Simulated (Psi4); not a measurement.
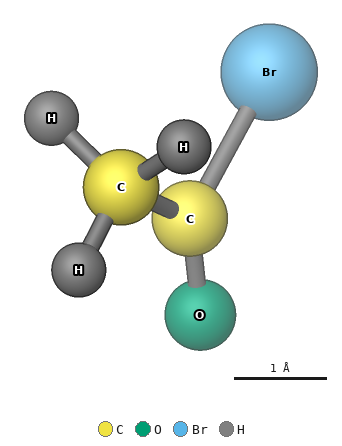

**Figure 1.** The structure (ball-and-stick view, seen at a tilt). Bond lengths as drawn: Br–C 1.98 Å, C–C 1.49 Å, C–H 1.09 Å and C–O 1.18 Å.

## Energy and gradient calculation of C₂H₃BrO (charge +1)

The run: energy and gradient calculation of C₂H₃BrO (acetyl bromide), charge +1, multiplicity 2. Method and program: CAM-B3LYP/6-31G*, UKS (Psi4 1.11).

The geometry is that of the parent species in another charge or spin state. The geometry comes from this level: PBE0-D4/def2-TZVP.

What the program printed:
```
Psi4 1.11 release

gradient() will perform analytic gradient computation.

   => Loading Basis Set <=

    Name: 6-31G*
    Role: ORBITAL
    Keyword: BASIS

         ---------------------------------------------------------
                                   SCF
                              UKS Reference
                        1 Threads,   2098 MiB Core
         ---------------------------------------------------------

  ==> Geometry <==

    Molecular point group: c1
    Full point group: C1

    Geometry (in Angstrom), charge = 1, multiplicity = 2:

       Center              X                  Y                   Z               Mass
    ------------   -----------------  -----------------  -----------------  -----------------
         C           -0.000080519670    -1.069351512279    -1.863361653674    12.000000000000
         C           -0.000080519670    -1.069351512279    -0.373377653674    12.000000000000
         O           -0.000080519670    -1.991679497704     0.355463948505    15.994914619570
         BR           0.000040956084     0.769268948052     0.353277362226    78.918337600000
         H           -0.000855493759    -2.097192625839    -2.224678849074     1.007825032230
         H            0.879555199016    -0.533896690588    -2.223871356073     1.007825032230
         H           -0.878711422314    -0.532402991869    -2.224042498961     1.007825032230

  Running in c1 symmetry.

  Rotational constants: A =      0.34084  B =      0.10129  C =      0.07923 [cm^-1]
  Rotational constants: A =  10218.09146  B =   3036.71928  C =   2375.27821 [MHz]
  Nuclear repulsion =  229.004569321017129

  Charge       = 1
  Multiplicity = 2
  Electrons    = 57
  Nalpha       = 29
  Nbeta        = 28

  ==> Algorithm <==

  SCF Algorithm Type is PK.
  DIIS enabled.
  MOM disabled.
  Fractional occupation disabled.
  Guess Type is SAD.
  Energy threshold   = 1.00e-09
  Density threshold  = 1.00e-08
  Integral threshold = 1.00e-12

  ==> Primary Basis <==

  Basis Set: 6-31G*
    Blend: 6-31G*
    Number of shells: 36
    Number of basis functions: 80
    Number of Cartesian functions: 86
    Spherical Harmonics?: true
    Max angular momentum: 2

  ==> DFT Potential <==

   => LibXC <=

    Version 7.1.2

   => Composite Functional: CAM-B3LYP <=

    CAM-B3LYP Hyb-GGA Exchange-Correlation Functional

    Deriv               =              1
    GGA                 =           TRUE
    Meta                =          FALSE

    Exchange Hybrid     =           TRUE
    MP2 Hybrid          =          FALSE

   => Exchange Functionals <=

    0.3500         Becke 88 [omega = 0.3300]
    0.4600   Short-range recipe for B88 functional - erf [omega = 0.3300]

   => Exact (HF) Exchange <=

    0.4600            HF,LR [omega = 0.3300]
    0.1900               HF

   => Correlation Functionals <=

    0.1900   Vosko, Wilk & Nusair (VWN5)
    0.8100   Lee, Yang & Parr

   => LibXC Density Thresholds  <==

    XC_HYB_GGA_XC_CAM_B3LYP:  1.00E-14

   => Molecular Quadrature <=

    Radial Scheme          =       TREUTLER
    Pruning Scheme         =           NONE
    Nuclear Scheme         =       TREUTLER

    Blocking Scheme        =         OCTREE
    BS radius alpha        =              1
    Pruning alpha          =              1
    Radial Points          =             99
    Spherical Points       =            590
    Total Points           =         384467
    Total Blocks           =           2794
    Max Points             =            256
    Max Functions          =             78
    Weights Tolerance      =       1.00E-15

  ==> Integral Setup <==

  Using in-core PK algorithm.
   Calculation information:
      Number of atoms:                   7
      Number of AO shells:              36
      Number of primitives:            100
      Number of atomic orbitals:        86
      Number of basis functions:        80

      Integral cutoff                 1.00e-12
      Number of threads:                 1

  Performing in-core PK
  Using 15751260 doubles for integral storage.
  We computed 198837 shell quartets total.
  Whereas there are 222111 unique shell quartets.

  Computing range-separated integrals for PK
  We computed 198837 wK shell quartets total.
  Whereas there are 222111 wK unique shell quartets.

  ==> DiskJK: Disk-Based J/K Matrices <==

    J tasked:                  Yes
    K tasked:                  Yes
    wK tasked:                 Yes
    Omega:               3.300E-01
    Memory [MiB]:              903
    Schwarz Cutoff:          1E-12

  Cached 100.0% of DFT collocation blocks in 0.654 [GiB].

  Minimum eigenvalue in the overlap matrix is 6.6173713376E-03.
  Reciprocal condition number of the overlap matrix is 1.3826641680E-03.
    Using symmetric orthogonalization.

  ==> Pre-Iterations <==

  SCF Guess: Superposition of Atomic Densities via on-the-fly atomic UHF (no occupation information).

   -------------------------
    Irrep   Nso     Nmo
   -------------------------
     A         80      80
   -------------------------
    Total      80      80
   -------------------------

  ==> Iterations <==

                        Total Energy        Delta E     RMS |[F,P]|

   @UKS iter SAD: -2725.14104063844661   -2.72514e+03   0.00000e+00
   @UKS iter   1: -2726.42012803479975   -1.27909e+00   1.78267e-02 ADIIS/DIIS
   @UKS iter   2: -2726.30592842074020    1.14200e-01   1.63383e-02 ADIIS/DIIS
   @UKS iter   3: -2726.64492238377397   -3.38994e-01   6.60802e-03 ADIIS/DIIS
   @UKS iter   4: -2726.74664511668743   -1.01723e-01   7.64346e-04 ADIIS/DIIS
   @UKS iter   5: -2726.74825962565774   -1.61451e-03   2.45925e-04 ADIIS/DIIS
   @UKS iter   6: -2726.74870439009464   -4.44764e-04   1.60080e-04 ADIIS/DIIS
   @UKS iter   7: -2726.74903967486171   -3.35285e-04   1.18811e-04 ADIIS/DIIS
   @UKS iter   8: -2726.74940361153085   -3.63937e-04   1.19451e-04 ADIIS/DIIS
   @UKS iter   9: -2726.74990744908837   -5.03838e-04   1.22447e-04 ADIIS/DIIS
   @UKS iter  10: -2726.75112884961163   -1.22140e-03   1.04352e-04 ADIIS/DIIS
   @UKS iter  11: -2726.75193222440112   -8.03375e-04   7.31494e-05 DIIS
   @UKS iter  12: -2726.75264485677326   -7.12632e-04   8.30743e-05 DIIS
   @UKS iter  13: -2726.75254095611626    1.03901e-04   6.66033e-05 DIIS
   @UKS iter  14: -2726.75269601216996   -1.55056e-04   8.77424e-05 DIIS
   @UKS iter  15: -2726.75272157676636   -2.55646e-05   4.11566e-05 DIIS
   @UKS iter  16: -2726.75272940124250   -7.82448e-06   2.25019e-05 DIIS
   @UKS iter  17: -2726.75273168490003   -2.28366e-06   9.25902e-06 DIIS
   @UKS iter  18: -2726.75273208330373   -3.98404e-07   1.75741e-06 DIIS
   @UKS iter  19: -2726.75273210380237   -2.04986e-08   3.12547e-07 DIIS
   @UKS iter  20: -2726.75273210535261   -1.55023e-09   3.84054e-07 DIIS
   @UKS iter  21: -2726.75273210641490   -1.06229e-09   6.55634e-08 DIIS
   @UKS iter  22: -2726.75273210649038   -7.54881e-11   6.28592e-08 DIIS
   @UKS iter  23: -2726.75273210651994   -2.95586e-11   3.62251e-08 DIIS
   @UKS iter  24: -2726.75273210652995   -1.00044e-11   2.41614e-09 DIIS
  Energy and wave function converged.

  ==> Post-Iterations <==

   Electrons on quadrature grid:
      Nalpha   =   28.9999995423 ; deviation = -4.577e-07
      Nbeta    =   27.9999995392 ; deviation = -4.608e-07
      Ntotal   =   56.9999990816 ; deviation = -9.184e-07

   @Spin Contamination Metric:   2.195485946E-02
   @S^2 Expected:                7.500000000E-01
   @S^2 Observed:                7.719548595E-01
   @S   Expected:                5.000000000E-01
   @S   Observed:                5.000000000E-01

    Orbital Energies [Eh]
    ---------------------

    Alpha Occupied:

       1A   -483.169324     2A    -62.857505     3A    -56.680956
       4A    -56.674717     5A    -56.674320     6A    -19.616802
       7A    -10.690732     8A    -10.511898     9A     -9.065490
      10A     -6.902175    11A     -6.882447    12A     -6.881025
      13A     -2.996353    14A     -2.991535    15A     -2.990365
      16A     -2.975333    17A     -2.975324    18A     -1.514819
      19A     -1.163884    20A     -1.086723    21A     -0.908239
      22A     -0.856599    23A     -0.820425    24A     -0.818061
      25A     -0.717939    26A     -0.713160    27A     -0.663939
      28A     -0.618286    29A     -0.617499

    Alpha Virtual:

      30A     -0.253821    31A     -0.219464    32A     -0.049124
      33A     -0.010717    34A      0.004393    35A      0.045095
      36A      0.068266    37A      0.101012    38A      0.150038
      39A      0.171838    40A      0.181211    41A      0.297281
      42A      0.308351    43A      0.371783    44A      0.375458
      45A      0.422393    46A      0.451140    47A      0.478919
      48A      0.495332    49A      0.542343    50A      0.610121
      51A      0.636611    52A      0.697014    53A      0.704041
      54A      0.711295    55A      0.791946    56A      0.796360
      57A      0.803588    58A      0.865279    59A      1.128446
      60A      1.186075    61A      1.315331    62A      1.441237
      63A      1.464514    64A      1.574611    65A      1.583538
      66A      1.636188    67A      1.842113    68A      1.864847
      69A      1.998164    70A      2.126211    71A      2.173187
      72A      2.347747    73A      2.388089    74A      2.635355
      75A      2.759507    76A      4.507827    77A      4.518392
      78A      4.555643    79A      4.622871    80A      4.749131

    Beta Occupied:

       1A   -483.168092     2A    -62.856829     3A    -56.678453
       4A    -56.673916     5A    -56.673832     6A    -19.599888
       7A    -10.693163     8A    -10.510269     9A     -9.063531
      10A     -6.897306    11A     -6.880980    12A     -6.880206
      13A     -2.992682    14A     -2.988362    15A     -2.987606
      16A     -2.974533    17A     -2.974528    18A     -1.483114
      19A     -1.145970    20A     -1.074149    21A     -0.888372
      22A     -0.813324    23A     -0.811003    24A     -0.792532
      25A     -0.707245    26A     -0.704365    27A     -0.611238
      28A     -0.600509

    Beta Virtual:

      29A     -0.432148    30A     -0.250747    31A     -0.199094
      32A     -0.047532    33A     -0.008216    34A      0.005493
      35A      0.055068    36A      0.074016    37A      0.106407
      38A      0.163902    39A      0.173811    40A      0.183810
      41A      0.300617    42A      0.324191    43A      0.380792
      44A      0.383219    45A      0.426408    46A      0.459847
      47A      0.487058    48A      0.503201    49A      0.549510
      50A      0.613418    51A      0.647622    52A      0.700054
      53A      0.713774    54A      0.720849    55A      0.793643
      56A      0.805533    57A      0.806994    58A      0.896192
      59A      1.132958    60A      1.188830    61A      1.320377
      62A      1.461870    63A      1.479338    64A      1.591295
      65A      1.607023    66A      1.648961    67A      1.852794
      68A      1.869564    69A      2.001468    70A      2.130144
      71A      2.184123    72A      2.351812    73A      2.390104
      74A      2.648115    75A      2.770719    76A      4.512184
      77A      4.522345    78A      4.559356    79A      4.629358
      80A      4.755584

    Final Occupation by Irrep:
              A
    DOCC [    28 ]
    SOCC [     1 ]
    NA   [    29 ]
    NB   [    28 ]

  @UKS Final Energy: -2726.75273210652995

   => Energetics <=

    Nuclear Repulsion Energy =            229.0045693210171294
    One-Electron Energy =               -4228.9347667218644347
    Two-Electron Energy =                1359.4060076793432472
    DFT Exchange-Correlation Energy =     -86.2285423850259036
    Empirical Dispersion Energy =           0.0000000000000000
    VV10 Nonlocal Energy =                  0.0000000000000000
    Total Energy =                      -2726.7527321065294927

  UHF NO Occupations:
  HONO-2 :   27  A 1.9990680
  HONO-1 :   28  A 1.9907134
  HONO-0 :   29  A 1.0000000
  LUNO+0 :   30  A 0.0092866
  LUNO+1 :   31  A 0.0009320
  LUNO+2 :   32  A 0.0003082
  LUNO+3 :   33  A 0.0002157

Computation Completed

Properties will be evaluated at   0.000000,   0.000000,   0.000000 [a0]

Properties computed using the SCF density matrix

 Multipole Moments:

 ------------------------------------------------------------------------------------
     Multipole            Electronic (a.u.)      Nuclear  (a.u.)        Total (a.u.)
 ------------------------------------------------------------------------------------

 L = 1.  Multiply by 2.5417464519 to convert [e a0] to [Debye]
 Dipole X            :          0.0004050           -0.0003565            0.0000485
 Dipole Y            :          8.6180759           -9.4575752           -0.8394993
 Dipole Z            :          7.8299125           -9.2305738           -1.4006613
 Magnitude           :                                                    1.6329761

 ------------------------------------------------------------------------------------

	total time  =         66 seconds =       1.10 minutes

         ------------------------------------------------------------
                                   SCF GRAD
         ------------------------------------------------------------

  ==> Geometry <==

    Molecular point group: c1
    Full point group: C1

    Geometry (in Angstrom), charge = 1, multiplicity = 2:

       Center              X                  Y                   Z               Mass
    ------------   -----------------  -----------------  -----------------  -----------------
         C           -0.000080519670    -1.069351512279    -1.863361653674    12.000000000000
         C           -0.000080519670    -1.069351512279    -0.373377653674    12.000000000000
         O           -0.000080519670    -1.991679497704     0.355463948505    15.994914619570
         BR           0.000040956084     0.769268948052     0.353277362226    78.918337600000
         H           -0.000855493759    -2.097192625839    -2.224678849074     1.007825032230
         H            0.879555199016    -0.533896690588    -2.223871356073     1.007825032230
         H           -0.878711422314    -0.532402991869    -2.224042498961     1.007825032230

  Nuclear repulsion =  229.004569321017129

  ==> Basis Set <==

  Basis Set: 6-31G*
    Blend: 6-31G*
    Number of shells: 36
    Number of basis functions: 80
    Number of Cartesian functions: 86
    Spherical Harmonics?: true
    Max angular momentum: 2

  ==> DirectJKGrad: Integral-Direct SCF Gradients <==

    Gradient:                    1
    J tasked:                  Yes
    K tasked:                  Yes
    wK tasked:                 Yes
    Omega:               3.300E-01
    Integrals threads:           1
    Schwarz Cutoff:          1E-12

  ==> DFT Potential <==

   => LibXC <=

    Version 7.1.2

   => Composite Functional: CAM-B3LYP <=

    CAM-B3LYP Hyb-GGA Exchange-Correlation Functional

    Deriv               =              1
    GGA                 =           TRUE
    Meta                =          FALSE

    Exchange Hybrid     =           TRUE
    MP2 Hybrid          =          FALSE

   => Exchange Functionals <=

    0.3500         Becke 88 [omega = 0.3300]
    0.4600   Short-range recipe for B88 functional - erf [omega = 0.3300]

   => Exact (HF) Exchange <=

    0.4600            HF,LR [omega = 0.3300]
    0.1900               HF

   => Correlation Functionals <=

    0.1900   Vosko, Wilk & Nusair (VWN5)
    0.8100   Lee, Yang & Parr

   => LibXC Density Thresholds  <==

    XC_HYB_GGA_XC_CAM_B3LYP:  1.00E-14

   => Molecular Quadrature <=

    Radial Scheme          =       TREUTLER
    Pruning Scheme         =           NONE
    Nuclear Scheme         =       TREUTLER

    Blocking Scheme        =         OCTREE
    BS radius alpha        =              1
    Pruning alpha          =              1
    Radial Points          =             99
    Spherical Points       =            590
    Total Points           =         384467
    Total Blocks           =           2794
    Max Points             =            256
    Max Functions          =             78
    Weights Tolerance      =       1.00E-15

  -Total Gradient:
     Atom            X                  Y                   Z
    ------   -----------------  -----------------  -----------------
       1       -0.000002209051     0.010529026516     0.008074653922
       2        0.000002889921    -0.020676242323     0.033020375608
       3       -0.000001225309     0.000707309344    -0.024900022471
       4       -0.000001368685     0.010470214525    -0.013232613616
       5        0.000000492390     0.001280572521     0.001729898906
       6       -0.004276917899    -0.001152958791    -0.002340908972
       7        0.004278343579    -0.001159925953    -0.002343688163

	total time  =         22 seconds =       0.37 minutes

Properties will be evaluated at   0.000000,   0.000000,   0.000000 [a0]
OEProp: No title given, name of density matrix used for the following properties is 'SCF alpha density'

 Multipole Moments:

 ------------------------------------------------------------------------------------
     Multipole            Electronic (a.u.)      Nuclear  (a.u.)        Total (a.u.)
 ------------------------------------------------------------------------------------

 L = 1.  Multiply by 2.5417464519 to convert [e a0] to [Debye]
 Dipole X            :          0.0004050           -0.0003565            0.0000485
 Dipole Y            :          8.6180759           -9.4575752           -0.8394993
 Dipole Z            :          7.8299125           -9.2305738           -1.4006613
 Magnitude           :                                                    1.6329761

 ------------------------------------------------------------------------------------
  Mulliken Charges: (a.u.)
   Center  Symbol    Alpha    Beta     Spin     Total
       1     C     3.31124  3.22819  0.08305 -0.53942
       2     C     2.77593  2.90163 -0.12570  0.32245
       3     O     4.31055  3.69858  0.61198 -0.00913
       4    BR    17.53050 17.09793  0.43257  0.37158
       5     H     0.35937  0.36238 -0.00301  0.27825
       6     H     0.35619  0.35565  0.00055  0.28816
       7     H     0.35622  0.35566  0.00056  0.28812

   Total alpha = 29.00000, Total beta = 28.00000, Total charge =  1.00000

  Lowdin Charges: (a.u.)
   Center  Symbol    Alpha    Beta     Spin     Total
       1     C     3.21390  3.14428  0.06962 -0.35817
       2     C     2.90106  2.95795 -0.05689  0.14099
       3     O     4.19029  3.61211  0.57817  0.19760
       4    BR    17.51467 17.10448  0.41020  0.38085
       5     H     0.39727  0.39974 -0.00247  0.20299
       6     H     0.39140  0.39072  0.00068  0.21789
       7     H     0.39142  0.39073  0.00069  0.21785

  Total alpha = 29.00000, Total beta = 28.00000, Total charge =  1.00000

    Psi4 run time: 0:01:28.44
```

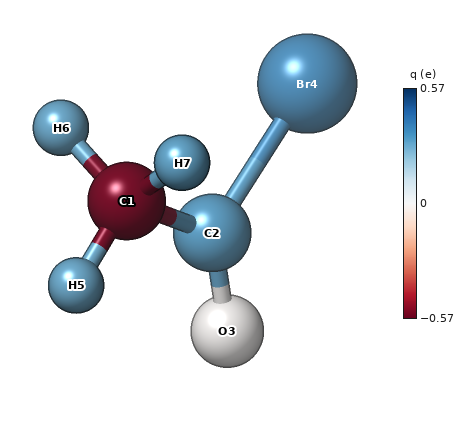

**Figure 2.** Mulliken charges, as the colour of each atom (ball-and-stick view, seen at a tilt; atoms are numbered from 1 in the order of the input). By element: C −0.54 to +0.32, O −0.01, Br +0.37 and H +0.28 to +0.29 e.

This output came from the following input.

Input (calc.dat):
```
memory 2.2 GB

molecule {
  1 2
  C
  C 1 r2
  O 2 r3 1 a3
  Br 2 r4 3 a4 1 d4
  H 1 r5 2 a5 3 d5
  H 1 r6 5 a6 2 d6
  H 1 r7 5 a7 6 d7

  r2 = 1.489984
  r3 = 1.175542
  a3 = 128.31648
  r4 = 1.977006
  a4 = 120.11872
  d4 = -179.99593
  r5 = 1.089499
  a5 = 109.36811
  d5 = 0.0432
  r6 = 1.091072
  a6 = 110.73105
  d6 = 120.49983
  r7 = 1.091053
  a7 = 110.73714
  d7 = 118.98424
  symmetry c1
  no_reorient
  no_com
}

set {
  basis 6-31G*
  reference uks
  puream true
  e_convergence 1e-09
  d_convergence 1e-08
  scf_type pk
  dft_radial_points 99
  dft_spherical_points 590
  maxiter 100
}

e_tot, wfn = gradient("cam-b3lyp", return_wfn=True)
oeprop(wfn, "MULLIKEN_CHARGES", "LOWDIN_CHARGES", "DIPOLE")
```

Command:
```bash
psi4 -i calc.dat -o calc.out -n 1
```

Summary:

- outcome: converged
- total energy: −2726.752732 hartree
- basis functions: 80
- largest force: 2.003 eV/Å
- ⟨S²⟩: 0.772
- hardware: 1 thread of AMD EPYC (Zen 3), 176 GiB of memory available, shared host
- wall time: 91 s
- peak memory: 1 GiB
